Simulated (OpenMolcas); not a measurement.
# C4H9NO (n,n-dimethylacetamide): a chain of runs

Wanted: a single-point energy (HF/ANO-L-MB), then the vertical excitations (CASSCF(4,4)/ANO-L-VDZ), then the excited states (CASPT2(4,4)/ANO-L-VDZ) of C4H9NO (n,n-dimethylacetamide). 

The calculation is run with OpenMolcas 26.06.

## Step 1: The system as given

C4H9NO: 15 atoms, total charge 0, spin state singlet. SMILES: `CC(=O)N(C)C`. Geometry: relaxed at GFN2-xTB.

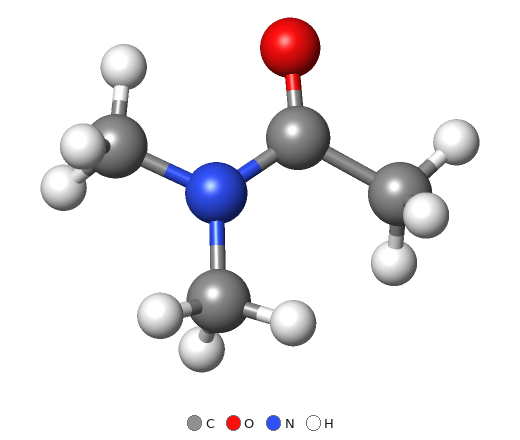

Viewed from a chosen angle; carbon grey, oxygen red, nitrogen blue, hydrogen white.

## Step 2: The energy at HF/ANO-L-MB (run 1)

Contents of input.xyz:

```xyz
15

C      0.003090    -0.866710     1.803930
C      0.762440    -0.592520     0.522420
O      1.876100    -1.041670     0.328720
N      0.138100     0.189270    -0.393400
C      0.767860     0.413050    -1.675010
C     -1.196290     0.717180    -0.259330
H      0.588810    -1.563560     2.396880
H     -0.970540    -1.302920     1.594500
H     -0.129670     0.050230     2.374630
H      1.730290    -0.095110    -1.669370
H      0.148030     0.010950    -2.480540
H      0.922390     1.481740    -1.842380
H     -1.440670     0.915840     0.781260
H     -1.258580     1.656990    -0.810190
H     -1.941360     0.027260    -0.672130
```

Contents of step1.inp:

```
* C4H9NO Hartree-Fock

&gateway
  coord=input.xyz
  basis=ANO-L-MB
  group=NoSym

&seward

&scf
  prorbitals=0
```

The run is started by

```bash
export MOLCAS_MEM=1860
pymolcas step1.inp > step1.log
```

Log:

```text
--- Start Module: gateway ---

                                              &GATEWAY

                       available to each process: 1.9 GB of memory, 1 thread

++    Symmetry information:
      ---------------------

                    Character Table for C1

                             E
                    a        1  x, y, xy, Rz, z, xz, Ry, yz, Rx, I
--

++    Basis set information:
      ----------------------

      Basis set label: C.ANO-L...2S1P.

      Electronic valence basis set:
      ------------------
      Associated Effective Charge   6.000000 au
      Associated Actual Charge      6.000000 au
      Nuclear Model: Point charge

      Shell  nPrim  nBasis  Cartesian Spherical Contaminant
         s      14       2        X
         p       9       1        X

      Basis set label: O.ANO-L...2S1P.

      Electronic valence basis set:
      ------------------
      Associated Effective Charge   8.000000 au
      Associated Actual Charge      8.000000 au
      Nuclear Model: Point charge

[... 197 lines left out ...]
      Nuclear repulsion energy =  252.36397290
[... 40 lines left out ...]
++ Convergence information
                                   SCF        iterations: Energy and convergence statistics
[... 16 lines left out ...]
       Convergence after  12 Iterations
[... 3 lines left out ...]
 *                                             SCF/KS-DFT Program, Final results                                             *
 *                                                       Final Results                                                       *
[... 69 lines left out ...]
++    Molecular properties:
      ---------------------

      Charge (e):
                      =   -0.0000
      Dipole Moment (debye):
      Origin of the operator (angstrom)=    0.3861   -0.1926    0.0474
                   X= -3.0108E+00               Y=  1.4097E+00               Z= -1.1767E-01           Total=  3.3265E+00
      Quadrupole Moment (debye*angstrom):
      Origin of the operator (angstrom)=    0.3861   -0.1926    0.0474
                  XX= -5.0114E+01              XY=  1.9107E+00              XZ= -1.1460E+00              YY= -4.7654E+01
                  YZ= -5.0319E-01              ZZ= -4.4547E+01
      In traceless form (debye*angstrom)
                  XX= -4.0135E+00              XY=  2.8660E+00              XZ= -1.7189E+00              YY= -3.2341E-01
                  YZ= -7.5479E-01              ZZ=  4.3369E+00
--

--- Stop Module: scf /rc=_RC_ALL_IS_WELL_ ---

.##################.
.# Happy landing! #.
.##################.

    Timing: Wall=5.51 User=5.08 System=0.42
```

It took 6 s on 1 thread of Arm Neoverse V1, shared host; peak memory 0.38 GiB.

## Step 3: The vertical excitations at CASSCF(4,4)/ANO-L-VDZ (RICD fitting, 3 states averaged) (run 2)

input.xyz is that of step 2.

Contents of step2.input:

```
&GATEWAY
COORD=input.xyz
BASIS=ANO-L-MB
GROUP=NoSym
&SEWARD
&RASSCF
FILEORB=$CurrDir/step1.ScfOrb
ALTER=4
1 9 23
1 20 24
1 25 29
1 26 37
SPIN=1
NACTEL=4 0 0
INACTIVE=22
RAS2=4
CIROOT=3 3 1
ORBLISTING=Nothing
>>> COPY $Project.RunFile RUNFIL1
>>> COPY $Project.RasOrb INPORB
&GATEWAY
COORD=input.xyz
BASIS=ANO-L-VDZ
GROUP=NoSym
RICD
&SEWARD
>>> COPY $Project.RunFile RUNFIL2
&EXPBAS
&RASSCF
FILEORB=$Project.ExpOrb
SPIN=1
NACTEL=4 0 0
INACTIVE=22
RAS2=4
CIROOT=3 3 1
ORBLISTING=Nothing
ORBAPPEAR=Compact
```

The run is started by

```bash
export MOLCAS_MEM=1860
pymolcas step2.input > step2.log
```

Log:

```text
--- Start Module: gateway ---

                                              &GATEWAY

                       available to each process: 1.9 GB of memory, 1 thread

++    Symmetry information:
      ---------------------

                    Character Table for C1

                             E
                    a        1  x, y, xy, Rz, z, xz, Ry, yz, Rx, I
--

++    Basis set information:
      ----------------------

      Basis set label: C.ANO-L...2S1P.

      Electronic valence basis set:
      ------------------
      Associated Effective Charge   6.000000 au
      Associated Actual Charge      6.000000 au
      Nuclear Model: Point charge

      Shell  nPrim  nBasis  Cartesian Spherical Contaminant
         s      14       2        X
         p       9       1        X

      Basis set label: O.ANO-L...2S1P.

      Electronic valence basis set:
      ------------------
      Associated Effective Charge   8.000000 au
      Associated Actual Charge      8.000000 au
      Nuclear Model: Point charge

[... 272 lines left out ...]
                                         RASSCF iterations: Energy and convergence statistics
[... 29 lines left out ...]
      energy=    -285.316181
[... 22 lines left out ...]
      Natural orbitals and occupation numbers for root  3
[... 25 lines left out ...]
::    RASSCF root number  3 Total energy:   -285.17612927
[... 270 lines left out ...]
      Natural orbitals for root   1 are written to the RASORB.1 file
[... 313 lines left out ...]
      weights                                0.333 0.333 0.333
[... 57 lines left out ...]
      printout of CI-coefficients larger than  0.05 for root  2
[... 18 lines left out ...]
      Natural orbitals and occupation numbers for root  2
[... 27 lines left out ...]
::    RASSCF root number  2 Total energy:   -285.76397107
[... 214 lines left out ...]
      Dipole Moment (debye):
[... 53 lines left out ...]
--

      Average orbitals are written to the RASORB file
      Natural orbitals for root   1 are written to the RASORB.1 file
      Natural orbitals for root   2 are written to the RASORB.2 file
      Natural orbitals for root   3 are written to the RASORB.3 file
      Spin density orbitals for root   1 are written to the SPDORB.1 file
      Spin density orbitals for root   2 are written to the SPDORB.2 file
      Spin density orbitals for root   3 are written to the SPDORB.3 file

--- Stop Module: rasscf /rc=_RC_ALL_IS_WELL_ ---
           step2.RasOrb.3 step2.rasscf.h5 step2.SpdOrb.1 step2.SpdOrb.2 step2.SpdOrb.3 xmldump
--- Module rasscf spent 3 seconds ---

.##################.
.# Happy landing! #.
.##################.

    Timing: Wall=14.31 User=12.67 System=1.60
```

Run time: 15 s. Hardware: 1 thread of Arm Neoverse V1, shared host; peak memory 0.38 GiB.

The roots found:

| excited state | energy (eV) |
| --- | --- |
| 1 | 5.142 |
| 2 | 8.090 |

## Step 4: The vertical excitations at CASPT2(4,4)/ANO-L-VDZ (RICD fitting, ipea shift 0.25 Eh, pt2 variant MS, 3 states averaged) (run 3)

input.xyz is that of step 3.

Contents of step3.input:

```
>>> EXPORT MOLCAS_PRINT=2

&gateway
 coord
 input.xyz
 basis
 ANO-L-VDZ
 group
 NoSym
 ricd

&seward

&rasscf
 fileorb
 $CurrDir/step2.RasOrb
 spin
 1
 nactel
 4 0 0
 inactive
 22
 ras2
 4
 ciroot
 3 3 1
 orblisting
 Nothing
 orbappear
 Compact

&caspt2
 multistate
 all
 imaginary
 0.2

&rassi
 nrofjobiphs
 1 all
 iphnames
 JOBMIX
 ejob
```

The run is started by

```bash
export MOLCAS_MEM=1860
pymolcas step3.input > step3.log
```

Log, cut to the lines that bear on the results:

```text
--- Start Module: gateway ---
[...]
      Convergence after  4 iterations
[...]
      Total energy:            -286.2947837383
[...]
::    CASPT2 Root  1     Total energy:   -286.50130558
[...]
--- Stop Module: rassi /rc=_RC_ALL_IS_WELL_ ---
[...]
```

Wall time 6.6 s (1 thread of Arm Neoverse V1, shared host); peak memory 0.083 GiB.

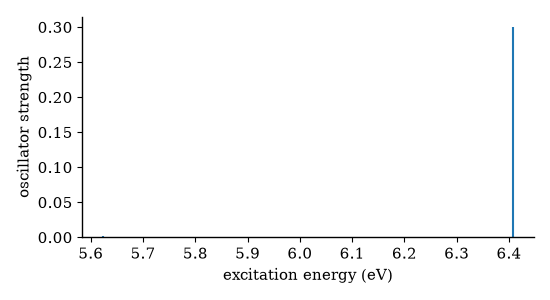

Vertical excitations as sticks.

The roots found:

| excited state | energy (eV) | strength |
| --- | --- | --- |
| 1 | 5.623 | 0.0016 |
| 2 | 6.408 | 0.3001 |

## Step 5: Outcome

| quantity | value |
| --- | --- |
| run 1, HF/ANO-L-MB: total energy | -285.47654 Eh |
| run 1, HF/ANO-L-MB: dipole moment | 3.33 D |
| run 1, HF/ANO-L-MB: HOMO energy | -11.78 eV |
| run 1, HF/ANO-L-MB: LUMO energy | 3.99 eV |
| run 1, HF/ANO-L-MB: HOMO–LUMO gap | 15.77 eV |
| run 2, CASSCF(4,4)/ANO-L-VDZ: energy of the lowest of 3 roots | -285.95293 Eh |
| run 2, CASSCF(4,4)/ANO-L-VDZ: dipole moment (CASSCF density) | 5.26 D |
| run 2, CASSCF(4,4)/ANO-L-VDZ: lowest excitation energy within this active space | 5.14 eV |
| run 3, CASPT2(4,4)/ANO-L-VDZ: energy of the lowest of 3 roots | -286.50145 Eh |
| run 3, CASPT2(4,4)/ANO-L-VDZ: dipole moment (CASSCF density) | 5.26 D |
| run 3, CASPT2(4,4)/ANO-L-VDZ: lowest excitation energy within this active space | 5.62 eV |

The brightest of the 2 transitions from the ground state lies at 6.41 eV (193 nm, f = 0.300); the lowest, at 5.62 eV, has f = 0.002.
